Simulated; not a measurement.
Molecular dynamics of CH4ClFSi (part 1 of 3)

The run: molecular dynamics of CH4ClFSi. Method and program: RKS PBE-D4/def2-SVP.

It belongs to a series of runs on one base structure; here: dynamics from the highest image of the converged band.

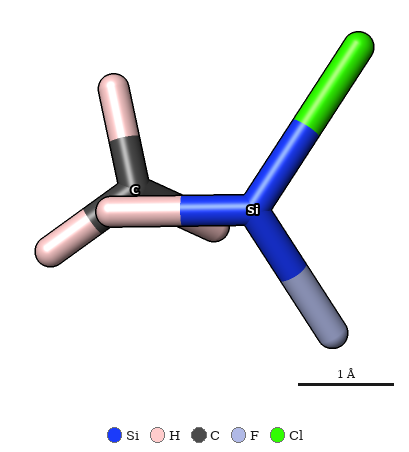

**Figure 1.** The input geometry (stick view, seen at a tilt). Bond lengths as drawn: Cl–Si 2.08 Å, C–H 1.10 to 1.11 Å, F–Si 1.64 Å and H–Si 1.50 Å.

Results in brief

- outcome: finished
- mean temperature over the second half: 2194 K
- trajectory: 200 steps, 100 fs
- ensemble: nve
- temperature in the input: 300.0 K
- time step: 0.5 fs
- potential energy (last step): −24198.2818 eV
- mean-field energy (last step): −24198.1162 eV
- largest force (length of the vector) (last step): 5.628 eV/Å
- hardware: 2 threads of Arm Neoverse V2, 24 GiB of memory available, shared host
- wall time: 3.5 min (CPU time 6.7 min)
- peak memory: 0.11 GiB

So short a trajectory is not equilibrated.

Input
```yaml
crystal:
  periodic: [false, false, false]
  atoms:
    - { symbol: Si, position_ang: [-0.291649, -0.009587, 0.444989] }
    - { symbol: H, position_ang: [0.724954, 0.011128, 1.552908] }
    - { symbol: C, position_ang: [1.906199, -0.045703, 0.389561] }
    - { symbol: H, position_ang: [2.273219, -1.087909, 0.38705] }
    - { symbol: H, position_ang: [1.90364, 0.405144, -0.625783] }
    - { symbol: H, position_ang: [2.498719, 0.599322, 1.068178] }
    - { symbol: F, position_ang: [-0.418848, 1.347853, -0.475441] }
    - { symbol: Cl, position_ang: [-0.492533, -1.660951, -0.803063] }
basis:
  gaussian: { orbitals: def2-SVP }
hamiltonian:
  xc: pbe
  dispersion: d4
md:
  timestep: 0.5
  n_steps: 200
  ensemble: nve
  temperature: 300.0
  initial_velocities: maxwell_boltzmann
  seed: 3563
```

Launched with:
```bash
dft run input.yaml --threads 2 --pin off --max-ram 3072MiB --backend cpu --events-out ev --progress --plain --runs-dir out
```

What the program printed
```
Engine: dft, aarch64-unknown-linux-gnu
Functional definition: PBE
  parameter kappa = 0.804
  parameter beta = 0.06672455060314922
  exchange = pbe_x(kappa = kappa, mu = beta*pi^2/3)
  correlation = pbe_c(beta = beta)
929 factors; their error is unknown
mean field evaluation 1: about -24185.9155 eV, gradient 6.4e1 eV
mean field evaluation 2: about -24154.1246 eV, gradient 1.1e2 eV
mean field evaluation 4: about -24196.1049 eV, gradient 1.1e1 eV
mean field evaluation 8: about -24196.6435 eV, gradient 7.6e-2 eV
mean field evaluation 16: about -24196.5839 eV, gradient 7.3e-5 eV
mean field -24196.58390684 eV, -889.2080575427 hartree, gradient 7.3e-5 eV, S^2 0.000000; 0 other end points of the search recorded, 0 dependent functions left out
the calculation of the forces begins
reference -24196.58393738 eV, -889.2080586649 hartree; 25, 25 occupied and 59, 59 virtual orbitals, 929 factors
md step     0: t =     0.00 fs  T =   300.0 K  F+E_penalty+E_count = -24196.75551561 eV  E_kin = 0.232668 eV  conserved = -24196.52284762 eV  (28 SCF iters)
these checks for a lower state are left out or cut short: starts, cluster_reference, orbital_swaps, neighbouring_geometries, increment
929 factors; their error is unknown
mean field -24196.57853634 eV, -889.2078601806 hartree, gradient 8.2e-6 eV, S^2 0.000000; 0 other end points of the search recorded, 0 dependent functions left out
the calculation of the forces begins
reference -24196.57856682 eV, -889.2078613006 hartree; 25, 25 occupied and 59, 59 virtual orbitals, 929 factors
md step     1: t =     0.50 fs  T =   293.3 K  F+E_penalty+E_count = -24196.75026238 eV  E_kin = 0.227478 eV  conserved = -24196.52278471 eV  (32 SCF iters)
[... from here on the SCF iterations and repeated set-up lines of each step are left out, up to the last step ...]
md step     2: t =     1.00 fs  T =   274.9 K  F+E_penalty+E_count = -24196.73570487 eV  E_kin = 0.213173 eV  conserved = -24196.52253195 eV  (32 SCF iters)
md step     3: t =     1.50 fs  T =   249.8 K  F+E_penalty+E_count = -24196.71589711 eV  E_kin = 0.193738 eV  conserved = -24196.52215940 eV  (31 SCF iters)
md step     4: t =     2.00 fs  T =   225.5 K  F+E_penalty+E_count = -24196.69666880 eV  E_kin = 0.174861 eV  conserved = -24196.52180777 eV  (30 SCF iters)
md step     5: t =     2.50 fs  T =   208.7 K  F+E_penalty+E_count = -24196.68346807 eV  E_kin = 0.161844 eV  conserved = -24196.52162408 eV  (30 SCF iters)
md step     6: t =     3.00 fs  T =   203.1 K  F+E_penalty+E_count = -24196.67915132 eV  E_kin = 0.157478 eV  conserved = -24196.52167326 eV  (31 SCF iters)
md step     7: t =     3.50 fs  T =   207.7 K  F+E_penalty+E_count = -24196.68300690 eV  E_kin = 0.161109 eV  conserved = -24196.52189790 eV  (30 SCF iters)
md step     8: t =     4.00 fs  T =   218.5 K  F+E_penalty+E_count = -24196.69159708 eV  E_kin = 0.169435 eV  conserved = -24196.52216174 eV  (31 SCF iters)
md step     9: t =     4.50 fs  T =   230.1 K  F+E_penalty+E_count = -24196.70079050 eV  E_kin = 0.178452 eV  conserved = -24196.52233815 eV  (31 SCF iters)
md step    10: t =     5.00 fs  T =   239.0 K  F+E_penalty+E_count = -24196.70770723 eV  E_kin = 0.185338 eV  conserved = -24196.52236955 eV  (30 SCF iters)
md step    11: t =     5.50 fs  T =   244.2 K  F+E_penalty+E_count = -24196.71166603 eV  E_kin = 0.189395 eV  conserved = -24196.52227057 eV  (30 SCF iters)
md step    12: t =     6.00 fs  T =   247.5 K  F+E_penalty+E_count = -24196.71403637 eV  E_kin = 0.191941 eV  conserved = -24196.52209569 eV  (30 SCF iters)
md step    13: t =     6.50 fs  T =   252.1 K  F+E_penalty+E_count = -24196.71744587 eV  E_kin = 0.195542 eV  conserved = -24196.52190345 eV  (31 SCF iters)
md step    14: t =     7.00 fs  T =   261.9 K  F+E_penalty+E_count = -24196.72487138 eV  E_kin = 0.203134 eV  conserved = -24196.52173751 eV  (30 SCF iters)
md step    15: t =     7.50 fs  T =   280.2 K  F+E_penalty+E_count = -24196.73893577 eV  E_kin = 0.217316 eV  conserved = -24196.52162001 eV  (30 SCF iters)
md step    16: t =     8.00 fs  T =   309.4 K  F+E_penalty+E_count = -24196.76152137 eV  E_kin = 0.239965 eV  conserved = -24196.52155673 eV  (30 SCF iters)
md step    17: t =     8.50 fs  T =   350.9 K  F+E_penalty+E_count = -24196.79366142 eV  E_kin = 0.272121 eV  conserved = -24196.52154012 eV  (30 SCF iters)
md step    18: t =     9.00 fs  T =   405.0 K  F+E_penalty+E_count = -24196.83564016 eV  E_kin = 0.314084 eV  conserved = -24196.52155609 eV  (30 SCF iters)
md step    19: t =     9.50 fs  T =   471.5 K  F+E_penalty+E_count = -24196.88722442 eV  E_kin = 0.365638 eV  conserved = -24196.52158597 eV  (30 SCF iters, 3 dispersion substeps)
md step    20: t =    10.00 fs  T =   549.8 K  F+E_penalty+E_count = -24196.94799077 eV  E_kin = 0.426385 eV  conserved = -24196.52160582 eV  (31 SCF iters, 3 dispersion substeps)
md step    21: t =    10.50 fs  T =   639.7 K  F+E_penalty+E_count = -24197.01774409 eV  E_kin = 0.496157 eV  conserved = -24196.52158753 eV  (30 SCF iters, 3 dispersion substeps)
md step    22: t =    11.00 fs  T =   742.0 K  F+E_penalty+E_count = -24197.09700659 eV  E_kin = 0.575502 eV  conserved = -24196.52150427 eV  (30 SCF iters, 3 dispersion substeps)
md step    23: t =    11.50 fs  T =   858.9 K  F+E_penalty+E_count = -24197.18746814 eV  E_kin = 0.666120 eV  conserved = -24196.52134803 eV  (30 SCF iters, 3 dispersion substeps)
md step    24: t =    12.00 fs  T =   994.1 K  F+E_penalty+E_count = -24197.29211773 eV  E_kin = 0.770962 eV  conserved = -24196.52115609 eV  (30 SCF iters, 3 dispersion substeps)
md step    25: t =    12.50 fs  T =  1152.2 K  F+E_penalty+E_count = -24197.41466306 eV  E_kin = 0.893635 eV  conserved = -24196.52102763 eV  (30 SCF iters, 3 dispersion substeps)
md step    26: t =    13.00 fs  T =  1337.0 K  F+E_penalty+E_count = -24197.55802657 eV  E_kin = 1.036927 eV  conserved = -24196.52109950 eV  (31 SCF iters, 3 dispersion substeps)
md step    27: t =    13.50 fs  T =  1548.3 K  F+E_penalty+E_count = -24197.72230113 eV  E_kin = 1.200823 eV  conserved = -24196.52147800 eV  (30 SCF iters, 3 dispersion substeps)
md step    28: t =    14.00 fs  T =  1780.7 K  F+E_penalty+E_count = -24197.90318112 eV  E_kin = 1.381016 eV  conserved = -24196.52216471 eV  (31 SCF iters, 3 dispersion substeps)
md step    29: t =    14.50 fs  T =  2022.9 K  F+E_penalty+E_count = -24198.09192766 eV  E_kin = 1.568893 eV  conserved = -24196.52303479 eV  (30 SCF iters, 3 dispersion substeps)
md step    30: t =    15.00 fs  T =  2260.6 K  F+E_penalty+E_count = -24198.27715413 eV  E_kin = 1.753265 eV  conserved = -24196.52388870 eV  (30 SCF iters, 3 dispersion substeps)
md step    31: t =    15.50 fs  T =  2479.6 K  F+E_penalty+E_count = -24198.44763673 eV  E_kin = 1.923083 eV  conserved = -24196.52455338 eV  (28 SCF iters, 3 dispersion substeps)
md step    32: t =    16.00 fs  T =  2668.9 K  F+E_penalty+E_count = -24198.59479569 eV  E_kin = 2.069857 eV  conserved = -24196.52493882 eV  (28 SCF iters, 3 dispersion substeps)
md step    33: t =    16.50 fs  T =  2822.4 K  F+E_penalty+E_count = -24198.71396715 eV  E_kin = 2.188917 eV  conserved = -24196.52504995 eV  (29 SCF iters, 3 dispersion substeps)
md step    34: t =    17.00 fs  T =  2939.0 K  F+E_penalty+E_count = -24198.80434518 eV  E_kin = 2.279395 eV  conserved = -24196.52495009 eV  (29 SCF iters, 3 dispersion substeps)
md step    35: t =    17.50 fs  T =  3021.5 K  F+E_penalty+E_count = -24198.86809780 eV  E_kin = 2.343375 eV  conserved = -24196.52472272 eV  (29 SCF iters, 3 dispersion substeps)
md step    36: t =    18.00 fs  T =  3074.9 K  F+E_penalty+E_count = -24198.90922101 eV  E_kin = 2.384773 eV  conserved = -24196.52444765 eV  (29 SCF iters, 3 dispersion substeps)
md step    37: t =    18.50 fs  T =  3105.1 K  F+E_penalty+E_count = -24198.93240571 eV  E_kin = 2.408218 eV  conserved = -24196.52418799 eV  (28 SCF iters, 3 dispersion substeps)
md step    38: t =    19.00 fs  T =  3117.7 K  F+E_penalty+E_count = -24198.94197512 eV  E_kin = 2.417989 eV  conserved = -24196.52398570 eV  (29 SCF iters, 3 dispersion substeps)
md step    39: t =    19.50 fs  T =  3116.7 K  F+E_penalty+E_count = -24198.94102697 eV  E_kin = 2.417171 eV  conserved = -24196.52385577 eV  (27 SCF iters, 3 dispersion substeps)
md step    40: t =    20.00 fs  T =  3104.1 K  F+E_penalty+E_count = -24198.93122287 eV  E_kin = 2.407430 eV  conserved = -24196.52379326 eV  (28 SCF iters, 3 dispersion substeps)
md step    41: t =    20.50 fs  T =  3080.9 K  F+E_penalty+E_count = -24198.91322254 eV  E_kin = 2.389432 eV  conserved = -24196.52379050 eV  (29 SCF iters, 3 dispersion substeps)
md step    42: t =    21.00 fs  T =  3047.1 K  F+E_penalty+E_count = -24198.88700509 eV  E_kin = 2.363178 eV  conserved = -24196.52382665 eV  (29 SCF iters, 3 dispersion substeps)
md step    43: t =    21.50 fs  T =  3002.0 K  F+E_penalty+E_count = -24198.85209106 eV  E_kin = 2.328234 eV  conserved = -24196.52385708 eV  (29 SCF iters, 3 dispersion substeps)
md step    44: t =    22.00 fs  T =  2945.4 K  F+E_penalty+E_count = -24198.80814218 eV  E_kin = 2.284320 eV  conserved = -24196.52382172 eV  (29 SCF iters, 3 dispersion substeps)
md step    45: t =    22.50 fs  T =  2878.2 K  F+E_penalty+E_count = -24198.75586896 eV  E_kin = 2.232199 eV  conserved = -24196.52366947 eV  (28 SCF iters, 3 dispersion substeps)
md step    46: t =    23.00 fs  T =  2803.7 K  F+E_penalty+E_count = -24198.69779897 eV  E_kin = 2.174408 eV  conserved = -24196.52339072 eV  (28 SCF iters, 3 dispersion substeps)
md step    47: t =    23.50 fs  T =  2727.5 K  F+E_penalty+E_count = -24198.63837750 eV  E_kin = 2.115334 eV  conserved = -24196.52304376 eV  (28 SCF iters, 3 dispersion substeps)
md step    48: t =    24.00 fs  T =  2656.5 K  F+E_penalty+E_count = -24198.58303217 eV  E_kin = 2.060286 eV  conserved = -24196.52274629 eV  (28 SCF iters, 3 dispersion substeps)
md step    49: t =    24.50 fs  T =  2596.5 K  F+E_penalty+E_count = -24198.53637685 eV  E_kin = 2.013759 eV  conserved = -24196.52261752 eV  (28 SCF iters, 3 dispersion substeps)
md step    50: t =    25.00 fs  T =  2550.1 K  F+E_penalty+E_count = -24198.50042604 eV  E_kin = 1.977722 eV  conserved = -24196.52270431 eV  (29 SCF iters, 3 dispersion substeps)
md step    51: t =    25.50 fs  T =  2515.5 K  F+E_penalty+E_count = -24198.47389687 eV  E_kin = 1.950948 eV  conserved = -24196.52294860 eV  (28 SCF iters, 3 dispersion substeps)
md step    52: t =    26.00 fs  T =  2488.3 K  F+E_penalty+E_count = -24198.45303858 eV  E_kin = 1.929807 eV  conserved = -24196.52323144 eV  (28 SCF iters, 3 dispersion substeps)
md step    53: t =    26.50 fs  T =  2462.7 K  F+E_penalty+E_count = -24198.43338110 eV  E_kin = 1.909934 eV  conserved = -24196.52344747 eV  (29 SCF iters, 3 dispersion substeps)
md step    54: t =    27.00 fs  T =  2434.1 K  F+E_penalty+E_count = -24198.41135250 eV  E_kin = 1.887800 eV  conserved = -24196.52355217 eV  (28 SCF iters, 3 dispersion substeps)
md step    55: t =    27.50 fs  T =  2400.4 K  F+E_penalty+E_count = -24198.38521836 eV  E_kin = 1.861659 eV  conserved = -24196.52355924 eV  (29 SCF iters, 3 dispersion substeps)
md step    56: t =    28.00 fs  T =  2361.8 K  F+E_penalty+E_count = -24198.35525316 eV  E_kin = 1.831721 eV  conserved = -24196.52353232 eV  (29 SCF iters, 3 dispersion substeps)
md step    57: t =    28.50 fs  T =  2319.5 K  F+E_penalty+E_count = -24198.32244793 eV  E_kin = 1.798889 eV  conserved = -24196.52355914 eV  (29 SCF iters, 3 dispersion substeps)
md step    58: t =    29.00 fs  T =  2273.0 K  F+E_penalty+E_count = -24198.28652676 eV  E_kin = 1.762830 eV  conserved = -24196.52369655 eV  (28 SCF iters, 3 dispersion substeps)
md step    59: t =    29.50 fs  T =  2219.7 K  F+E_penalty+E_count = -24198.24545011 eV  E_kin = 1.721488 eV  conserved = -24196.52396189 eV  (28 SCF iters, 3 dispersion substeps)
md step    60: t =    30.00 fs  T =  2155.0 K  F+E_penalty+E_count = -24198.19569796 eV  E_kin = 1.671346 eV  conserved = -24196.52435186 eV  (28 SCF iters, 3 dispersion substeps)
md step    61: t =    30.50 fs  T =  2072.4 K  F+E_penalty+E_count = -24198.13210341 eV  E_kin = 1.607275 eV  conserved = -24196.52482825 eV  (28 SCF iters, 3 dispersion substeps)
md step    62: t =    31.00 fs  T =  1963.5 K  F+E_penalty+E_count = -24198.04810857 eV  E_kin = 1.522825 eV  conserved = -24196.52528378 eV  (27 SCF iters, 3 dispersion substeps)
md step    63: t =    31.50 fs  T =  1820.6 K  F+E_penalty+E_count = -24197.93753365 eV  E_kin = 1.412005 eV  conserved = -24196.52552906 eV  (27 SCF iters, 3 dispersion substeps)
md step    64: t =    32.00 fs  T =  1640.5 K  F+E_penalty+E_count = -24197.79764499 eV  E_kin = 1.272311 eV  conserved = -24196.52533387 eV  (29 SCF iters, 3 dispersion substeps)
md step    65: t =    32.50 fs  T =  1428.8 K  F+E_penalty+E_count = -24197.63267258 eV  E_kin = 1.108156 eV  conserved = -24196.52451632 eV  (29 SCF iters, 3 dispersion substeps)
md step    66: t =    33.00 fs  T =  1203.4 K  F+E_penalty+E_count = -24197.45638210 eV  E_kin = 0.933295 eV  conserved = -24196.52308701 eV  (29 SCF iters, 3 dispersion substeps)
md step    67: t =    33.50 fs  T =   993.2 K  F+E_penalty+E_count = -24197.29162626 eV  E_kin = 0.770256 eV  conserved = -24196.52137007 eV  (29 SCF iters, 3 dispersion substeps)
md step    68: t =    34.00 fs  T =   832.1 K  F+E_penalty+E_count = -24197.16525671 eV  E_kin = 0.645310 eV  conserved = -24196.51994641 eV  (29 SCF iters, 3 dispersion substeps)
md step    69: t =    34.50 fs  T =   747.8 K  F+E_penalty+E_count = -24197.09933474 eV  E_kin = 0.579961 eV  conserved = -24196.51937384 eV  (29 SCF iters, 3 dispersion substeps)
md step    70: t =    35.00 fs  T =   751.6 K  F+E_penalty+E_count = -24197.10276085 eV  E_kin = 0.582908 eV  conserved = -24196.51985240 eV  (29 SCF iters, 3 dispersion substeps)
md step    71: t =    35.50 fs  T =   834.3 K  F+E_penalty+E_count = -24197.16816855 eV  E_kin = 0.647058 eV  conserved = -24196.52111044 eV  (29 SCF iters, 3 dispersion substeps)
md step    72: t =    36.00 fs  T =   971.2 K  F+E_penalty+E_count = -24197.27581156 eV  E_kin = 0.753213 eV  conserved = -24196.52259893 eV  (29 SCF iters, 3 dispersion substeps)
md step    73: t =    36.50 fs  T =  1132.0 K  F+E_penalty+E_count = -24197.40174859 eV  E_kin = 0.877938 eV  conserved = -24196.52381049 eV  (29 SCF iters, 3 dispersion substeps)
md step    74: t =    37.00 fs  T =  1290.9 K  F+E_penalty+E_count = -24197.52569308 eV  E_kin = 1.001208 eV  conserved = -24196.52448529 eV  (29 SCF iters, 3 dispersion substeps)
md step    75: t =    37.50 fs  T =  1432.1 K  F+E_penalty+E_count = -24197.63533683 eV  E_kin = 1.110709 eV  conserved = -24196.52462734 eV  (29 SCF iters, 3 dispersion substeps)
md step    76: t =    38.00 fs  T =  1550.2 K  F+E_penalty+E_count = -24197.72668390 eV  E_kin = 1.202283 eV  conserved = -24196.52440114 eV  (28 SCF iters, 3 dispersion substeps)
md step    77: t =    38.50 fs  T =  1647.6 K  F+E_penalty+E_count = -24197.80179160 eV  E_kin = 1.277780 eV  conserved = -24196.52401125 eV  (29 SCF iters, 3 dispersion substeps)
md step    78: t =    39.00 fs  T =  1730.4 K  F+E_penalty+E_count = -24197.86567445 eV  E_kin = 1.342052 eV  conserved = -24196.52362266 eV  (27 SCF iters, 3 dispersion substeps)
md step    79: t =    39.50 fs  T =  1805.5 K  F+E_penalty+E_count = -24197.92363161 eV  E_kin = 1.400305 eV  conserved = -24196.52332637 eV  (28 SCF iters, 3 dispersion substeps)
md step    80: t =    40.00 fs  T =  1878.1 K  F+E_penalty+E_count = -24197.97968763 eV  E_kin = 1.456541 eV  conserved = -24196.52314680 eV  (29 SCF iters, 3 dispersion substeps)
md step    81: t =    40.50 fs  T =  1951.1 K  F+E_penalty+E_count = -24198.03626210 eV  E_kin = 1.513186 eV  conserved = -24196.52307578 eV  (28 SCF iters, 3 dispersion substeps)
md step    82: t =    41.00 fs  T =  2026.0 K  F+E_penalty+E_count = -24198.09441612 eV  E_kin = 1.571320 eV  conserved = -24196.52309658 eV  (29 SCF iters, 3 dispersion substeps)
md step    83: t =    41.50 fs  T =  2102.7 K  F+E_penalty+E_count = -24198.15396368 eV  E_kin = 1.630775 eV  conserved = -24196.52318830 eV  (28 SCF iters, 3 dispersion substeps)
md step    84: t =    42.00 fs  T =  2179.4 K  F+E_penalty+E_count = -24198.21354071 eV  E_kin = 1.690218 eV  conserved = -24196.52332307 eV  (29 SCF iters, 3 dispersion substeps)
md step    85: t =    42.50 fs  T =  2253.3 K  F+E_penalty+E_count = -24198.27099852 eV  E_kin = 1.747532 eV  conserved = -24196.52346641 eV  (29 SCF iters, 3 dispersion substeps)
md step    86: t =    43.00 fs  T =  2321.6 K  F+E_penalty+E_count = -24198.32408525 eV  E_kin = 1.800505 eV  conserved = -24196.52358066 eV  (29 SCF iters, 3 dispersion substeps)
```
